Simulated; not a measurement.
## Electronic structure of H$_{4}$OSi···H$_{2}$O in real space

The calculation's input:

```
crystal:
  periodic: [false, false, false]
  atoms:
    - { symbol: Si, position_ang: [-0.089907, 0.105295, 0.010887] }
    - { symbol: H, position_ang: [0.194168, 0.248936, 1.448508] }
    - { symbol: H, position_ang: [1.14987, 0.292994, -0.777212] }
    - { symbol: H, position_ang: [-1.077265, 1.163388, -0.362733] }
    - { symbol: O, position_ang: [-0.807433, -1.378656, -0.294236] }
    - { symbol: H, position_ang: [-1.724995, -1.329103, -0.590948] }
    - { symbol: O, position_ang: [1.408927, -2.014604, 1.256141] }
    - { symbol: H, position_ang: [0.674874, -2.470824, 0.819642] }
    - { symbol: H, position_ang: [0.952461, -1.406226, 1.880251] }
basis:
  gaussian: { orbitals: "6-31G*" }
hamiltonian:
  xc: pbe0
  dispersion: d4
relax:
  f_tol: 0.03
  max_steps: 50
output:
  orbitals: {}
```

Run with:

```sh
dft run input.yaml --threads 1 --pin off --max-ram 2048MiB --backend cpu --events-out ev --progress --plain --runs-dir out
```

The fields are those of the run's last geometry, not of the input's.

The calculation used RKS PBE0-D4/6-31G* in the program.

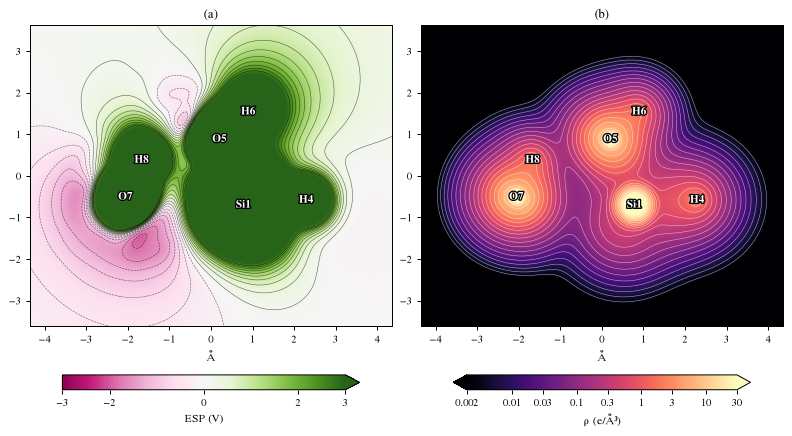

Figure 1. (a) electrostatic potential; (b) total electron density on the plane of atoms H4, Si1 and O5.

**Interpret the plot.**

The plane passes through Si, H and O nuclei. O5···H8 (1.96 Å): the density falls to about 0.18 e/Å³ on the way (by its geometry a hydrogen bond between the two molecules, with no shared pair). Si–O (1.68 Å): ρ at the midpoint is about 1 e/Å³. O–H (0.96 Å): the density is about 3.6 e/Å³ at the midpoint. Si–H (1.50 Å): ρ at the midpoint is about 0.77 e/Å³. Outside the dense part of the complex the potential is most negative (−1.9 V) near O7.

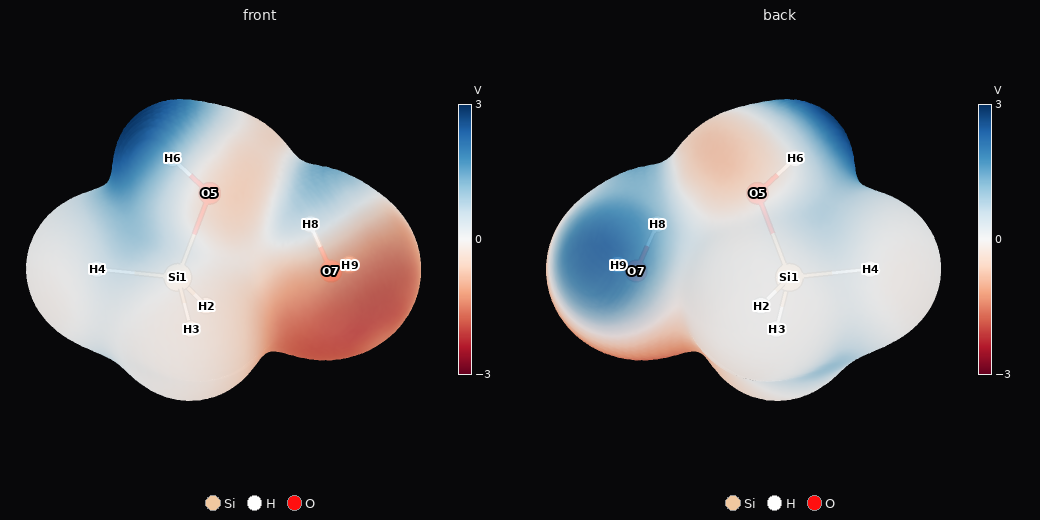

Figure 2. The molecular electrostatic potential painted on the density surface at 0.002 e/bohr³, seen from the front and from behind; the colour scale runs from red (negative) to blue (positive).

**Which sites attract a positive test charge, and which a negative one?**

A positive charge is drawn to the negative regions and a negative charge to the positive ones. The most negative region (about −1.9 V) lies over O7, the most positive (about +2.8 V) over H6. O7 is a likely acceptor of a hydrogen bond.

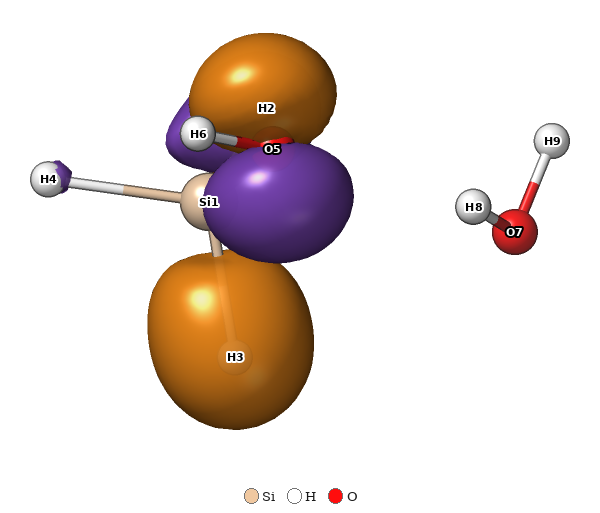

Figure 3. The HOMO−1 at ±0.2 Å⁻³ᐟ² (orange and purple are the two phases), seen from one side.

**What is the character of this orbital?**

By Hirshfeld shares it lies mainly on O5 (about 40 %), Si1 (about 20 %), H3 (about 20 %) and H2 (about 10 %). Its energy is −8.58 eV.

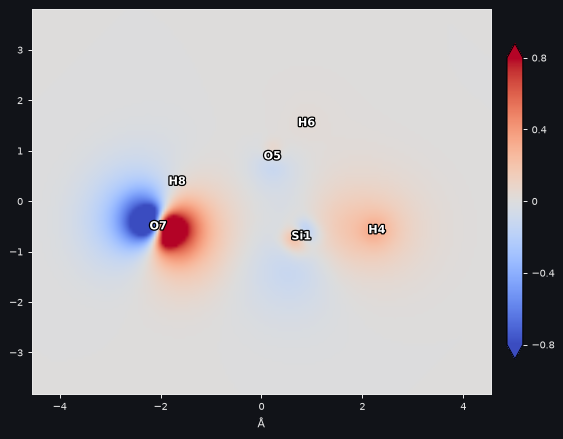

Figure 4. The HOMO on the plane of atoms H4, Si1 and O5 (values in Å⁻³ᐟ²; the overall sign is arbitrary).

**What is the character of this orbital?**

It lies mainly on O7 (about 75 %); largely a lone pair of O7. Its energy is −8.26 eV.

The PBE0-D4/6-31G* relaxation behind this (9 atoms in its input) took 22 s of wall time on one thread of Arm Neoverse V2, with a peak memory of 0.12 GiB. The host was shared, and the program was a development build.
